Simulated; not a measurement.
Molecular dynamics, with input and output: W16B (part 1 of 5)

- system: W16B (defect cell, 17 atoms in the cell)
- method: DFT PBE, scalar-relativistic, plane waves, PAW, PAW set soft_1, no spin polarisation

It belongs to a series of runs on one base structure; here: dynamics from the start. Figures and captions count atoms from 1; the log counts them from 0 in places.

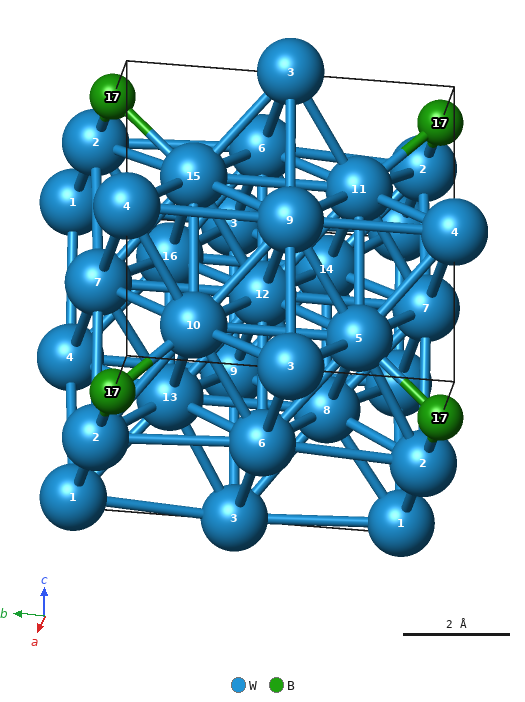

Fig. 1: The structure as given in the input (ball-and-stick view of the cell of the calculation, seen at an oblique angle; atoms are numbered from 1 in the order of the input). An atom can appear more than once, as a periodic image.

## Input
```yaml
crystal:
  lattice:
    - [6.32, 0.0, 0.0]
    - [0.0, 6.32, 0.0]
    - [0.0, 0.0, 6.32]
  atoms:
    - { symbol: W, position: [-0.05198832, -0.00028059, 0.00717373] }
    - { symbol: W, position: [0.5529668, -0.00027543, 0.00712662] }
    - { symbol: W, position: [-0.00147013, 0.49973133, 0.00716068] }
    - { symbol: W, position: [-0.0014426, -0.00027387, 0.50715952] }
    - { symbol: W, position: [0.25050448, 0.24733352, 0.25474472] }
    - { symbol: W, position: [0.50246083, 0.49973161, 0.00715144] }
    - { symbol: W, position: [0.50243516, -0.00027297, 0.50715897] }
    - { symbol: W, position: [0.75049882, 0.26052648, 0.26798508] }
    - { symbol: W, position: [0.0052412, 0.49974877, 0.50722084] }
    - { symbol: W, position: [0.25050523, 0.75212823, 0.25472507] }
    - { symbol: W, position: [0.25048856, 0.24729168, 0.75957787] }
    - { symbol: W, position: [0.4957522, 0.4997488, 0.50721709] }
    - { symbol: W, position: [0.75050012, 0.73892667, 0.26798099] }
    - { symbol: W, position: [0.75049388, 0.26051063, 0.74636765] }
    - { symbol: W, position: [0.25049142, 0.75218085, 0.75960325] }
    - { symbol: W, position: [0.75049295, 0.73896248, 0.74639344] }
    - { symbol: B, position: [0.25048898, -0.0003156, 0.00711134] }
basis:
  ecutwfc: 420.0
kpoints:
  mp_grid: { grid: [2, 2, 2] }
hamiltonian:
  xc: pbe
  pseudopotentials: { kind: paw, paw: { folder: soft_1 } }
scf:
  occupations: { method: fermi_dirac, width: 0.1 }
  lower_state_search: "off"
md:
  timestep: 1.5
  n_steps: 170
  ensemble: nvt_langevin
  temperature: 1200.0
  initial_velocities: maxwell_boltzmann
  seed: 940517
  friction: 0.05
```

Hardware: 2 threads of Arm Neoverse V2, 24 GiB of memory available, shared host.

Command:
```bash
dft run input.yaml --threads 2 --pin off --max-ram 5120MiB --backend cpu --events-out ev --progress --plain --runs-dir out
```

## Log
```
Warning: md: disabling space-group detection — thermal motion breaks the input geometry's symmetry, so no spatial operation reduces the k-mesh or symmetrises the density; time reversal is kept, so that k and −k are solved as one point where they differ and the mesh holds both, and exact exchange and, on two spinor components, a DFT+U term hold to it where the run has them: on two components no moment then forms, and a state that bears one, which a typed moment (crystal.atoms[].spin; refused beside efield: under a hybrid functional) reaches, can lie lower, under hf by electronvolts; crystal.symmetry.detect: false (a key that needs symmetry detection or time reversal refuses this as the deck is read) with time_reversal: false beside it drops time reversal too
Engine: dft, aarch64-unknown-linux-gnu
Pseudopotentials: kind: paw
Pseudopotential: W, paw, valence charge 14, recommended cutoff 420 eV (normal), [file]
Pseudopotential: B, paw, valence charge 3, recommended cutoff 420 eV (normal), [file]
Functional definition: PBE
  parameter kappa = 0.804
  parameter beta = 0.06672455060314922
  exchange = pbe_x(kappa = kappa, mu = beta*pi^2/3)
  correlation = pbe_c(beta = beta)
Crystal: 17 atoms, lattice volume = 252.436 Å³
Basis set: ecut = 420 eV, 4945 PW (Γ), exchange–correlation on 90×90×90 points (8 copies of the dense FFT grid, shifted against one another)
Bands: 137, of which v1, the nominal top of the filled ones, is band 114 counted from 1 (113 counted from 0)
Symmetry: 1 space group operations
k-points: 8
Non-local potential: W, projectors of the file, l = 0: 3, l = 1: 2, l = 2: 2, l = 3: 1
Non-local potential: B, projectors of the file, l = 0: 2, l = 1: 2, l = 2: 1
PAW form: soft (Blöchl's): semilocal exchange-correlation on the pseudo side does not see the compensation charge
PAW one-centre angular grid: W, 590 points (default); XC on 64 Gauss nodes
PAW one-centre angular grid: B, 110 points (default); XC on 64 Gauss nodes
Initial density: superposition of atomic densities (chi_scale 0.1, normalization cell, long waves kept (reshape's long-wave potential 0.02 eV rms))
Initial wavefunctions: pseudopotential atomic-orbital guess
Functional: x = pbe(κ = 0.804, μ = 0.2195149727645171), c = pbe(β = 0.06672455060314922)
SCF iter   1: F=—  HF=-166334.239078 eV  |F-HF|=—  |Δ(HF+E_count)|=         —  Δρ=7.84e-2  dr2=2.56e1  ethr=3.10e-3  ⟨swp⟩=5.4  Hψ=3984  notcnv=0
preconditioner: auto → Kerker (q_TF=auto, 2.680 Å⁻¹)  [metal: Δε(μ)=0.157 eV  Ē_g=5.815 eV  σ=0.100 eV  W_gap=0.37  n_scr=80 (ndim 8)  ℏωp=23.3 eV  f_vac=0.000  D(μ)=9.04/eV (n_scr^D=80)]
SCF iter   2: F=—  HF=-166329.802925 eV  |F-HF|=—  |Δ(HF+E_count)|=    4.44e0  Δρ=4.47e-2  dr2=8.36e0  ethr=3.10e-3  ⟨swp⟩=2.0  Hψ=1830  notcnv=0  defer=18
SCF iter   3: F=—  HF=-166327.872426 eV  |F-HF|=—  |Δ(HF+E_count)|=    1.93e0  Δρ=4.61e-3  dr2=4.79e-2  ethr=3.10e-3  ⟨swp⟩=2.6  Hψ=1819  notcnv=0  defer=16
SCF iter   4: F=—  HF=-166327.868665 eV  |F-HF|=—  |Δ(HF+E_count)|=   3.76e-3  Δρ=1.05e-3  dr2=4.63e-3  ethr=2.11e-5  ⟨swp⟩=2.4  Hψ=1692  notcnv=0  defer=3
SCF iter   5: F=—  HF=-166327.868012 eV  |F-HF|=—  |Δ(HF+E_count)|=   6.53e-4  Δρ=2.08e-4  dr2=2.42e-4  ethr=2.04e-6  ⟨swp⟩=2.0  Hψ=1465  notcnv=0  defer=3
SCF iter   6: F=—  HF=-166327.867962 eV  |F-HF|=—  |Δ(HF+E_count)|=   5.04e-5  Δρ=4.30e-5  dr2=7.90e-6  ethr=1.07e-7  ⟨swp⟩=2.0  Hψ=1480  notcnv=0  defer=3
SCF iter   7: F=—  HF=-166327.867716 eV  |F-HF|=—  |Δ(HF+E_count)|=   2.46e-4  Δρ=9.06e-6  dr2=2.22e-7  ethr=3.48e-9  ⟨swp⟩=2.0  Hψ=1502  notcnv=0  defer=3
SCF iter   8: F=-166327.867716 eV  HF=-166327.867716 eV  |F-HF|=2.50e-9  |Δ(HF+E_count)|=   3.26e-8  Δρ=1.22e-6  dr2=4.30e-9  ethr=7.49e-12  ⟨swp⟩=4.0  Hψ=3359  notcnv=0
SCF 1 converged in 8 iterations: F = -166327.867716 eV  dr2 = 4.30e-9
  greatest PAW one-centre occupation: 0.999 electrons in one spin orbital (limit 2), on the W atom at site 1 (counted from 0), in its partial waves of l = 0
md step     0: t =     0.00 fs  T =  1129.4 K  F+E_penalty+E_count = -166327.86771615 eV  E_kin = 2.481792 eV  (8 SCF iters)
Initial density: handed on by an earlier stage of this run
Initial wavefunctions: those handed on with the density
iter 1 solved again at ethr=1.59e-5 eV; its pass at ethr=3.10e-3 eV (dr2=3.60e-2 eV) is discarded
SCF iter   1: F=—  HF=-166327.847367 eV  |F-HF|=—  |Δ(HF+E_count)|=         —  Δρ=2.73e-3  dr2=3.58e-2  ethr=1.59e-5  ⟨swp⟩=2.2  Hψ=4874  notcnv=0
preconditioner: auto → Kerker (q_TF=auto, 2.680 Å⁻¹)  [metal: Δε(μ)=0.213 eV  Ē_g=5.467 eV  σ=0.100 eV  W_gap=0.44  n_scr=80 (ndim 8)  ℏωp=23.3 eV  f_vac=0.000  D(μ)=8.14/eV (n_scr^D=56)]
SCF iter   2: F=—  HF=-166327.842229 eV  |F-HF|=—  |Δ(HF+E_count)|=   5.14e-3  Δρ=1.53e-3  dr2=1.15e-2  ethr=1.58e-5  ⟨swp⟩=2.0  Hψ=1274  notcnv=0
SCF iter   3: F=—  HF=-166327.839566 eV  |F-HF|=—  |Δ(HF+E_count)|=   2.66e-3  Δρ=1.47e-4  dr2=8.79e-5  ethr=5.05e-6  ⟨swp⟩=2.0  Hψ=1546  notcnv=0
SCF iter   4: F=—  HF=-166327.839553 eV  |F-HF|=—  |Δ(HF+E_count)|=   1.33e-5  Δρ=2.95e-5  dr2=3.31e-6  ethr=3.87e-8  ⟨swp⟩=2.0  Hψ=1640  notcnv=0
SCF iter   5: F=—  HF=-166327.839300 eV  |F-HF|=—  |Δ(HF+E_count)|=   2.53e-4  Δρ=4.53e-6  dr2=9.41e-8  ethr=1.46e-9  ⟨swp⟩=2.0  Hψ=1513  notcnv=0
SCF iter   6: F=-166327.839300 eV  HF=-166327.839300 eV  |F-HF|=1.86e-9  |Δ(HF+E_count)|=   1.69e-8  Δρ=9.95e-7  dr2=3.24e-9  ethr=7.49e-12  ⟨swp⟩=4.4  Hψ=3384  notcnv=0
SCF 2 converged in 6 iterations: F = -166327.839300 eV  dr2 = 3.24e-9
md step     1: t =     1.50 fs  T =  1069.3 K  F+E_penalty+E_count = -166327.83930045 eV  E_kin = 2.349621 eV  (6 SCF iters)
[... from here on the SCF iterations and repeated set-up lines of each step are left out, up to the last step ...]
SCF 3 converged in 6 iterations: F = -166327.770662 eV  dr2 = 4.06e-9
md step     2: t =     3.00 fs  T =   916.4 K  F+E_penalty+E_count = -166327.77066221 eV  E_kin = 2.013809 eV  (6 SCF iters)
md step     3: t =     4.50 fs  T =   879.9 K  F+E_penalty+E_count = -166327.68378627 eV  E_kin = 1.933447 eV  (6 SCF iters)
md step     4: t =     6.00 fs  T =   897.0 K  F+E_penalty+E_count = -166327.59639916 eV  E_kin = 1.971118 eV  (6 SCF iters)
md step     5: t =     7.50 fs  T =   815.8 K  F+E_penalty+E_count = -166327.52667261 eV  E_kin = 1.792573 eV  (5 SCF iters)
md step     6: t =     9.00 fs  T =   926.0 K  F+E_penalty+E_count = -166327.48013707 eV  E_kin = 2.034754 eV  (5 SCF iters)
md step     7: t =    10.50 fs  T =   937.7 K  F+E_penalty+E_count = -166327.45506074 eV  E_kin = 2.060532 eV  (5 SCF iters)
md step     8: t =    12.00 fs  T =   917.8 K  F+E_penalty+E_count = -166327.44940736 eV  E_kin = 2.016849 eV  (5 SCF iters)
md step     9: t =    13.50 fs  T =   947.4 K  F+E_penalty+E_count = -166327.46341642 eV  E_kin = 2.081929 eV  (5 SCF iters)
md step    10: t =    15.00 fs  T =  1004.7 K  F+E_penalty+E_count = -166327.46520294 eV  E_kin = 2.207811 eV  (6 SCF iters)
md step    11: t =    16.50 fs  T =  1208.7 K  F+E_penalty+E_count = -166327.42699869 eV  E_kin = 2.656028 eV  (5 SCF iters)
md step    12: t =    18.00 fs  T =  1339.2 K  F+E_penalty+E_count = -166327.33953647 eV  E_kin = 2.942863 eV  (5 SCF iters)
md step    13: t =    19.50 fs  T =  1223.1 K  F+E_penalty+E_count = -166327.22065798 eV  E_kin = 2.687632 eV  (5 SCF iters)
md step    14: t =    21.00 fs  T =  1238.5 K  F+E_penalty+E_count = -166327.11277112 eV  E_kin = 2.721481 eV  (5 SCF iters)
md step    15: t =    22.50 fs  T =  1254.8 K  F+E_penalty+E_count = -166327.03245724 eV  E_kin = 2.757345 eV  (5 SCF iters)
md step    16: t =    24.00 fs  T =  1136.3 K  F+E_penalty+E_count = -166326.97357933 eV  E_kin = 2.496914 eV  (5 SCF iters)
md step    17: t =    25.50 fs  T =  1190.3 K  F+E_penalty+E_count = -166326.92769654 eV  E_kin = 2.615646 eV  (5 SCF iters)
md step    18: t =    27.00 fs  T =  1333.2 K  F+E_penalty+E_count = -166326.86549568 eV  E_kin = 2.929545 eV  (5 SCF iters)
md step    19: t =    28.50 fs  T =  1348.4 K  F+E_penalty+E_count = -166326.79180813 eV  E_kin = 2.962926 eV  (5 SCF iters)
md step    20: t =    30.00 fs  T =  1296.4 K  F+E_penalty+E_count = -166326.70476535 eV  E_kin = 2.848761 eV  (6 SCF iters)
md step    21: t =    31.50 fs  T =  1199.0 K  F+E_penalty+E_count = -166326.60544456 eV  E_kin = 2.634754 eV  (5 SCF iters)
md step    22: t =    33.00 fs  T =  1130.1 K  F+E_penalty+E_count = -166326.49803279 eV  E_kin = 2.483272 eV  (5 SCF iters)
md step    23: t =    34.50 fs  T =  1051.8 K  F+E_penalty+E_count = -166326.38527343 eV  E_kin = 2.311204 eV  (5 SCF iters)
md step    24: t =    36.00 fs  T =  1078.8 K  F+E_penalty+E_count = -166326.27531794 eV  E_kin = 2.370623 eV  (5 SCF iters)
md step    25: t =    37.50 fs  T =   865.0 K  F+E_penalty+E_count = -166326.19021351 eV  E_kin = 1.900833 eV  (5 SCF iters)
md step    26: t =    39.00 fs  T =   826.9 K  F+E_penalty+E_count = -166326.13168576 eV  E_kin = 1.817062 eV  (5 SCF iters)
md step    27: t =    40.50 fs  T =  1042.4 K  F+E_penalty+E_count = -166326.06981075 eV  E_kin = 2.290695 eV  (5 SCF iters)
md step    28: t =    42.00 fs  T =  1037.2 K  F+E_penalty+E_count = -166326.00081884 eV  E_kin = 2.279221 eV  (5 SCF iters)
md step    29: t =    43.50 fs  T =  1126.5 K  F+E_penalty+E_count = -166325.92684380 eV  E_kin = 2.475287 eV  (5 SCF iters)
md step    30: t =    45.00 fs  T =  1119.0 K  F+E_penalty+E_count = -166325.86036513 eV  E_kin = 2.458856 eV  (6 SCF iters)
md step    31: t =    46.50 fs  T =   940.2 K  F+E_penalty+E_count = -166325.80590919 eV  E_kin = 2.066021 eV  (5 SCF iters)
md step    32: t =    48.00 fs  T =   986.4 K  F+E_penalty+E_count = -166325.75465355 eV  E_kin = 2.167549 eV  (5 SCF iters)
md step    33: t =    49.50 fs  T =   920.2 K  F+E_penalty+E_count = -166325.71670221 eV  E_kin = 2.022076 eV  (6 SCF iters)
md step    34: t =    51.00 fs  T =   884.0 K  F+E_penalty+E_count = -166325.68621959 eV  E_kin = 1.942589 eV  (5 SCF iters)
md step    35: t =    52.50 fs  T =  1152.7 K  F+E_penalty+E_count = -166325.65453671 eV  E_kin = 2.532959 eV  (5 SCF iters)
md step    36: t =    54.00 fs  T =  1164.7 K  F+E_penalty+E_count = -166325.64988275 eV  E_kin = 2.559348 eV  (5 SCF iters)
md step    37: t =    55.50 fs  T =  1363.0 K  F+E_penalty+E_count = -166325.67955391 eV  E_kin = 2.995122 eV  (5 SCF iters)
md step    38: t =    57.00 fs  T =  1571.1 K  F+E_penalty+E_count = -166325.69951360 eV  E_kin = 3.452332 eV  (5 SCF iters)
md step    39: t =    58.50 fs  T =  1546.5 K  F+E_penalty+E_count = -166325.69608564 eV  E_kin = 3.398222 eV  (5 SCF iters)
md step    40: t =    60.00 fs  T =  1267.2 K  F+E_penalty+E_count = -166325.69371355 eV  E_kin = 2.784632 eV  (6 SCF iters)
md step    41: t =    61.50 fs  T =  1132.5 K  F+E_penalty+E_count = -166325.70607617 eV  E_kin = 2.488507 eV  (5 SCF iters)
md step    42: t =    63.00 fs  T =  1066.6 K  F+E_penalty+E_count = -166325.72345760 eV  E_kin = 2.343772 eV  (5 SCF iters)
md step    43: t =    64.50 fs  T =  1135.3 K  F+E_penalty+E_count = -166325.75017783 eV  E_kin = 2.494752 eV  (5 SCF iters)
md step    44: t =    66.00 fs  T =  1333.5 K  F+E_penalty+E_count = -166325.77666270 eV  E_kin = 2.930199 eV  (5 SCF iters)
md step    45: t =    67.50 fs  T =  1319.1 K  F+E_penalty+E_count = -166325.79241940 eV  E_kin = 2.898639 eV  (5 SCF iters)
md step    46: t =    69.00 fs  T =  1409.9 K  F+E_penalty+E_count = -166325.81685684 eV  E_kin = 3.098097 eV  (5 SCF iters)
md step    47: t =    70.50 fs  T =  1486.2 K  F+E_penalty+E_count = -166325.85548977 eV  E_kin = 3.265897 eV  (5 SCF iters)
md step    48: t =    72.00 fs  T =  1233.8 K  F+E_penalty+E_count = -166325.88388350 eV  E_kin = 2.711150 eV  (5 SCF iters)
md step    49: t =    73.50 fs  T =  1167.8 K  F+E_penalty+E_count = -166325.89722132 eV  E_kin = 2.566220 eV  (5 SCF iters)
md step    50: t =    75.00 fs  T =  1181.9 K  F+E_penalty+E_count = -166325.90597779 eV  E_kin = 2.597154 eV  (6 SCF iters)
md step    51: t =    76.50 fs  T =  1334.6 K  F+E_penalty+E_count = -166325.90843707 eV  E_kin = 2.932601 eV  (5 SCF iters)
md step    52: t =    78.00 fs  T =  1283.8 K  F+E_penalty+E_count = -166325.89741847 eV  E_kin = 2.821127 eV  (5 SCF iters)
md step    53: t =    79.50 fs  T =  1241.8 K  F+E_penalty+E_count = -166325.87448007 eV  E_kin = 2.728697 eV  (5 SCF iters)
md step    54: t =    81.00 fs  T =  1251.8 K  F+E_penalty+E_count = -166325.85288910 eV  E_kin = 2.750645 eV  (5 SCF iters)
md step    55: t =    82.50 fs  T =  1050.7 K  F+E_penalty+E_count = -166325.84413716 eV  E_kin = 2.308881 eV  (6 SCF iters)
md step    56: t =    84.00 fs  T =  1205.4 K  F+E_penalty+E_count = -166325.83658913 eV  E_kin = 2.648702 eV  (6 SCF iters)
md step    57: t =    85.50 fs  T =  1262.9 K  F+E_penalty+E_count = -166325.82748300 eV  E_kin = 2.775049 eV  (5 SCF iters)
md step    58: t =    87.00 fs  T =  1403.4 K  F+E_penalty+E_count = -166325.81557939 eV  E_kin = 3.083890 eV  (5 SCF iters)
md step    59: t =    88.50 fs  T =  1237.8 K  F+E_penalty+E_count = -166325.80418127 eV  E_kin = 2.719985 eV  (5 SCF iters)
md step    60: t =    90.00 fs  T =  1104.9 K  F+E_penalty+E_count = -166325.79272377 eV  E_kin = 2.427873 eV  (6 SCF iters)
md step    61: t =    91.50 fs  T =  1066.3 K  F+E_penalty+E_count = -166325.77224492 eV  E_kin = 2.343137 eV  (5 SCF iters)
md step    62: t =    93.00 fs  T =  1204.8 K  F+E_penalty+E_count = -166325.75341482 eV  E_kin = 2.647384 eV  (5 SCF iters)
md step    63: t =    94.50 fs  T =  1438.4 K  F+E_penalty+E_count = -166325.73383057 eV  E_kin = 3.160851 eV  (5 SCF iters)
md step    64: t =    96.00 fs  T =  1264.2 K  F+E_penalty+E_count = -166325.70430300 eV  E_kin = 2.778029 eV  (5 SCF iters)
md step    65: t =    97.50 fs  T =  1075.4 K  F+E_penalty+E_count = -166325.68027156 eV  E_kin = 2.363051 eV  (5 SCF iters)
md step    66: t =    99.00 fs  T =   972.4 K  F+E_penalty+E_count = -166325.66542888 eV  E_kin = 2.136778 eV  (5 SCF iters)
md step    67: t =   100.50 fs  T =  1025.8 K  F+E_penalty+E_count = -166325.66360878 eV  E_kin = 2.254123 eV  (5 SCF iters)
md step    68: t =   102.00 fs  T =  1197.3 K  F+E_penalty+E_count = -166325.68929794 eV  E_kin = 2.630868 eV  (5 SCF iters)
md step    69: t =   103.50 fs  T =  1109.7 K  F+E_penalty+E_count = -166325.71473860 eV  E_kin = 2.438481 eV  (5 SCF iters)
md step    70: t =   105.00 fs  T =  1156.5 K  F+E_penalty+E_count = -166325.71092914 eV  E_kin = 2.541259 eV  (6 SCF iters)
md step    71: t =   106.50 fs  T =  1192.6 K  F+E_penalty+E_count = -166325.69882727 eV  E_kin = 2.620680 eV  (5 SCF iters)
md step    72: t =   108.00 fs  T =  1280.2 K  F+E_penalty+E_count = -166325.68822461 eV  E_kin = 2.813184 eV  (5 SCF iters)
md step    73: t =   109.50 fs  T =  1143.3 K  F+E_penalty+E_count = -166325.68723033 eV  E_kin = 2.512281 eV  (5 SCF iters)
md step    74: t =   111.00 fs  T =  1119.1 K  F+E_penalty+E_count = -166325.69609669 eV  E_kin = 2.459076 eV  (5 SCF iters)
md step    75: t =   112.50 fs  T =  1227.4 K  F+E_penalty+E_count = -166325.69896715 eV  E_kin = 2.697177 eV  (5 SCF iters)
md step    76: t =   114.00 fs  T =  1498.9 K  F+E_penalty+E_count = -166325.69894263 eV  E_kin = 3.293648 eV  (5 SCF iters)
md step    77: t =   115.50 fs  T =  1363.8 K  F+E_penalty+E_count = -166325.67857906 eV  E_kin = 2.996747 eV  (5 SCF iters)
md step    78: t =   117.00 fs  T =  1349.7 K  F+E_penalty+E_count = -166325.63888787 eV  E_kin = 2.965758 eV  (5 SCF iters)
md step    79: t =   118.50 fs  T =  1450.3 K  F+E_penalty+E_count = -166325.60602370 eV  E_kin = 3.186847 eV  (5 SCF iters)
md step    80: t =   120.00 fs  T =  1349.8 K  F+E_penalty+E_count = -166325.57850364 eV  E_kin = 2.965994 eV  (6 SCF iters)
md step    81: t =   121.50 fs  T =  1148.7 K  F+E_penalty+E_count = -166325.54076740 eV  E_kin = 2.524191 eV  (5 SCF iters)
md step    82: t =   123.00 fs  T =  1137.9 K  F+E_penalty+E_count = -166325.50236252 eV  E_kin = 2.500400 eV  (5 SCF iters)
md step    83: t =   124.50 fs  T =  1058.3 K  F+E_penalty+E_count = -166325.47274338 eV  E_kin = 2.325548 eV  (6 SCF iters)
md step    84: t =   126.00 fs  T =   990.9 K  F+E_penalty+E_count = -166325.44174033 eV  E_kin = 2.177502 eV  (5 SCF iters)
md step    85: t =   127.50 fs  T =   883.7 K  F+E_penalty+E_count = -166325.40506540 eV  E_kin = 1.941940 eV  (5 SCF iters)
md step    86: t =   129.00 fs  T =   961.1 K  F+E_penalty+E_count = -166325.37139365 eV  E_kin = 2.112040 eV  (5 SCF iters)
md step    87: t =   130.50 fs  T =  1056.5 K  F+E_penalty+E_count = -166325.35313928 eV  E_kin = 2.321485 eV  (5 SCF iters)
md step    88: t =   132.00 fs  T =   986.4 K  F+E_penalty+E_count = -166325.34928444 eV  E_kin = 2.167595 eV  (5 SCF iters)
md step    89: t =   133.50 fs  T =   915.6 K  F+E_penalty+E_count = -166325.34937396 eV  E_kin = 2.012048 eV  (5 SCF iters)
md step    90: t =   135.00 fs  T =   735.9 K  F+E_penalty+E_count = -166325.33163047 eV  E_kin = 1.616972 eV  (6 SCF iters)
md step    91: t =   136.50 fs  T =   909.1 K  F+E_penalty+E_count = -166325.30619792 eV  E_kin = 1.997663 eV  (5 SCF iters)
md step    92: t =   138.00 fs  T =  1008.1 K  F+E_penalty+E_count = -166325.27203711 eV  E_kin = 2.215299 eV  (5 SCF iters)
md step    93: t =   139.50 fs  T =  1165.6 K  F+E_penalty+E_count = -166325.23742861 eV  E_kin = 2.561355 eV  (5 SCF iters)
md step    94: t =   141.00 fs  T =   920.3 K  F+E_penalty+E_count = -166325.20918438 eV  E_kin = 2.022222 eV  (5 SCF iters)
```

Run time: the PBE dynamics run behind this (17 atoms in its input) took 19 min of wall time on 2 threads of Arm Neoverse V2. The machine was shared with other jobs. The program was a development build.
